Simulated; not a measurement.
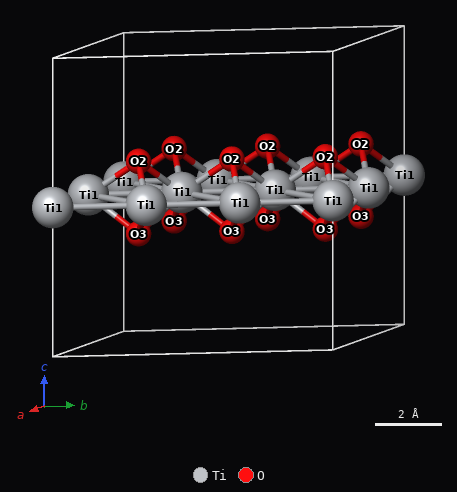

The input geometry (ball-and-stick view of the 2 × 3 repeat of the cell, with the vacuum cut short, seen slightly off an axis; atoms are numbered from 1 in the order of the input). An atom can appear more than once, as a periodic image.

# Single-point calculation of TiO₂

TiO₂ (slab, 3 atoms in the cell), computed with DFT, PBE, dispersion d3bj, paw_fr, spin-orbit coupling.

The run did not end well. Figures and captions count atoms from 1; the log counts them from 0 in places.

## The input
```yaml
crystal:
  lattice:
    - [3.0136535688, 0.0, 0.0]
    - [-1.5068267844, 2.4856195703, 0.0]
    - [0.0, 0.0, 32.0]
  atoms:
    - { symbol: Ti, position: [0.0009994881, 0.0019989762, 0.5] }
    - { symbol: O, position: [0.3328335893, 0.6656671786, 0.5349688441] }
    - { symbol: O, position: [0.3328335893, 0.6656671786, 0.4650311559] }
  periodic: [true, true, false]
basis:
  ecutwfc: 420
kpoints:
  mp_grid: { grid: [12, 12, 1], shift: [0.5, 0.5, 0.0] }
hamiltonian:
  xc: pbe
  dispersion: d3bj
  pseudopotentials: { kind: paw_fr }
scf:
  occupations: { method: gaussian, width: 0.02 }
output:
  forces: true
  eigenvalues: true
  stress: true
magnetization:
  noncollinear: true
  spin_orbit: true
```

Machine: 2 threads of Arm Neoverse V1, 24 GiB of memory available, shared host.

Command:
```bash
dft run input.yaml --threads 2 --pin off --max-ram 5120MiB --backend cpu --events-out ev --progress --plain --runs-dir out
```

## Log
```
Warning: crystal.symmetry: narrowed to the stabiliser of the k-point mesh — unitary ops 4 → 2, anti-unitary 4 → 2; excluded 4 operations that carry a point of the 12×12×1 mesh (shift [0.5, 0.5, 0]) off the mesh (the run samples exactly the mesh kpoints.mp_grid names, as under crystal.symmetry.detect: false, and its converged state has the mesh's symmetry, not the crystal's; ε∞, the Born charges and the force constants of a linear response (`dielectric:` by the response, `phonons.method: dfpt`) are averaged over those of the crystal's operations that the state keeps within a tolerance, where `mesh_tensors`, `unaveraged_element` or `gamma_mean_max_change_ev_ang2` stands beside them; a row that `dielectric.field_direction` solves alone is averaged likewise, with nothing beside; a Γ-centred mesh of equal divisions is mapped onto itself by every operation and keeps the whole group, as does a half-shifted one under kpoints.further_shifts: images)
Engine: dft, aarch64-unknown-linux-gnu
Pseudopotentials: kind: paw_fr
Pseudopotential: Ti, paw_fr, valence charge 12, recommended cutoff 420 eV (normal), Ti.paw#standard-fr
Pseudopotential: O, paw_fr, valence charge 6, recommended cutoff 420 eV (normal), O.paw#standard-fr
Functional definition: PBE
  parameter kappa = 0.804
  parameter beta = 0.06672455060314922
  exchange = pbe_x(kappa = kappa, mu = beta*pi^2/3)
  correlation = pbe_c(beta = beta)
non-collinear run that drives no moment, with spin-orbit: no starting moment large enough to seed its density (crystal.atoms[].spin), no starting occupations that ask for one, no magnetisation constraint and no magnetic field, so the semilocal B_xc is pinned to zero
Crystal: 3 atoms, lattice volume = 239.705 Å³
Basis set: ecut = 420 eV, 4607 PW (Γ), exchange–correlation on 48×40×432 points (8 copies of the dense FFT grid, shifted against one another)
Bands: 32, of which v1, the nominal top of the filled ones, is band 24 counted from 1 (23 counted from 0)
Symmetry: 2 space group operations + 2 with time reversal
k-points: 72 of 144 (time reversal used)
Projection manifold: j_resolved (fully-relativistic pseudo-atomic orbitals)
Non-local potential: Ti, projectors of the file, l = 0: 3, l = 1: 4, l = 2: 6, l = 3: 2
Non-local potential: O, projectors of the file, l = 0: 2, l = 1: 4, l = 2: 2
PAW form: soft (Blöchl's): semilocal exchange-correlation on the pseudo side does not see the compensation charge
PAW one-centre angular grid: Ti, 590 points (default); XC on 96 Gauss nodes
PAW one-centre angular grid: O, 110 points (default); XC on 64 Gauss nodes
Initial density: superposition of atomic densities (neutral atoms: chi_scale 0, normalization atom)
Initial wavefunctions: pseudopotential atomic-orbital guess
Functional: x = pbe(κ = 0.804, μ = 0.2195149727645171), c = pbe(β = 0.06672455060314922)
SCF iter   1: F=—  HF=-3641.741167 eV  |F-HF|=—  |Δ(HF+E_count)|=         —  Δρ=8.45e-2  dr2=2.01e1  dr2_m=0.00e0 (ungated)  ethr=3.10e-3  |M|=0.00e0 ∫|m|=0.00e0 μB  |m|>n=0.0e0 m-floor=0.0e0 τ_xc=0.0e0  β_m=0.30  ⟨swp⟩=10.5  Hψ=16369  notcnv=0
preconditioner: auto → Resta (q_TF=auto, 1.859 Å⁻¹)  ε∞=1.6  [insulator: Δε(μ)=4.582 eV  Ē_g=12.530 eV  σ=0.020 eV  W_gap=1.00  n_scr=18 (ndim 8)  ℏωp=9.6 eV  f_vac=0.816  D(μ)=0.00/eV (n_scr^D=0)  ε∞_Penn≈1.6  vacuum switching on, ρ_ref=1.1e-2 e/Å³]
spin=Noncollinear: Resta preconditioning applied to the charge; magnetization (m_x, m_y, m_z) channels mix plain (no charge-response kernel on spin).
SCF iter   2: F=—  HF=-3637.814971 eV  |F-HF|=—  |Δ(HF+E_count)|=    3.93e0  Δρ=3.71e-2  dr2=3.15e0  dr2_m=0.00e0 (ungated)  ethr=3.10e-3  |M|=0.00e0 ∫|m|=0.00e0 μB  |m|>n=0.0e0 m-floor=0.0e0 τ_xc=0.0e0  β_m=0.26  ⟨swp⟩=5.2  Hψ=7636  notcnv=0  defer=240
SCF iter   3: F=—  HF=-3637.473015 eV  |F-HF|=—  |Δ(HF+E_count)|=   3.42e-1  Δρ=1.62e-2  dr2=6.24e-1  dr2_m=0.00e0 (ungated)  ethr=3.10e-3  |M|=0.00e0 ∫|m|=0.00e0 μB  |m|>n=0.0e0 m-floor=0.0e0 τ_xc=0.0e0  β_m=0.44  ⟨swp⟩=3.9  Hψ=5703  notcnv=0  defer=223
SCF iter   4: F=—  HF=-3637.455217 eV  |F-HF|=—  |Δ(HF+E_count)|=   1.78e-2  Δρ=1.50e-2  dr2=6.40e-1  dr2_m=0.00e0 (ungated)  ethr=2.60e-3  |M|=0.00e0 ∫|m|=0.00e0 μB  |m|>n=0.0e0 m-floor=0.0e0 τ_xc=0.0e0  β_m=0.41  ⟨swp⟩=3.7  Hψ=5002  notcnv=0  defer=223
SCF iter   5: F=—  HF=-3637.398092 eV  |F-HF|=—  |Δ(HF+E_count)|=   5.71e-2  Δρ=8.94e-3  dr2=2.39e-1  dr2_m=0.00e0 (ungated)  ethr=2.60e-3  |M|=0.00e0 ∫|m|=0.00e0 μB  |m|>n=0.0e0 m-floor=0.0e0 τ_xc=0.0e0  β_m=0.70  ⟨swp⟩=2.5  Hψ=3185  notcnv=0  defer=235
SCF iter   6: F=—  HF=-3637.371945 eV  |F-HF|=—  |Δ(HF+E_count)|=   2.61e-2  Δρ=1.62e-3  dr2=8.78e-3  dr2_m=0.00e0 (ungated)  ethr=9.96e-4  |M|=0.00e0 ∫|m|=0.00e0 μB  |m|>n=0.0e0 m-floor=0.0e0 τ_xc=0.0e0  β_m=0.71  ⟨swp⟩=2.5  Hψ=3504  notcnv=0  defer=236
SCF iter   7: F=—  HF=-3637.371386 eV  |F-HF|=—  |Δ(HF+E_count)|=   5.59e-4  Δρ=3.84e-4  dr2=4.31e-4  dr2_m=0.00e0 (ungated)  ethr=3.66e-5  |M|=0.00e0 ∫|m|=0.00e0 μB  |m|>n=0.0e0 m-floor=0.0e0 τ_xc=0.0e0  β_m=0.86  ⟨swp⟩=3.3  Hψ=4912  notcnv=0  defer=234
SCF iter   8: F=—  HF=-3637.371382 eV  |F-HF|=—  |Δ(HF+E_count)|=   3.58e-6  Δρ=2.56e-4  dr2=1.24e-4  dr2_m=0.00e0 (ungated)  ethr=1.80e-6  |M|=0.00e0 ∫|m|=0.00e0 μB  |m|>n=0.0e0 m-floor=0.0e0 τ_xc=0.0e0  β_m=0.71  ⟨swp⟩=3.3  Hψ=5298  notcnv=0  defer=234
```

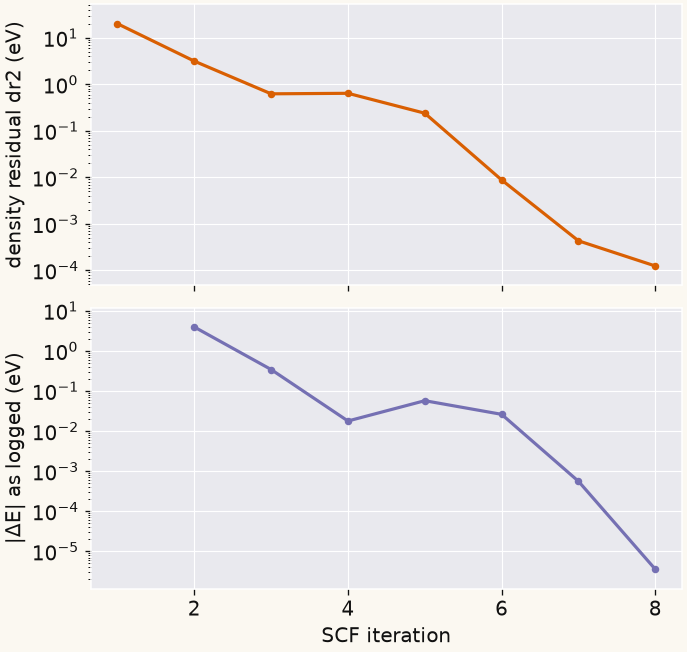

Convergence of the self-consistent field: density residual dr2 and size of the energy change against the SCF iteration. The run ended after 8 iterations.

```
Error: SIGTERM received: cancelled by the caller after 8 completed SCF iterations
```

## What the run reported

| quantity | value |
| --- | --- |
| outcome | stopped at the time limit |
| wall time | 53 s (CPU time 1.8 min) |
| peak memory | 1.4 GiB |

Settings chosen away from the usual ones: kpoints.mp_grid.shift set to [0.5, 0.5, 0.0]; hamiltonian.pseudopotentials set to {"kind": "paw_fr"}; magnetization set to {"noncollinear": true, "spin_orbit": true}. The run was cut off by its time limit, so the output is incomplete. The program warns: the k-point mesh lowers the symmetry that the run can use.
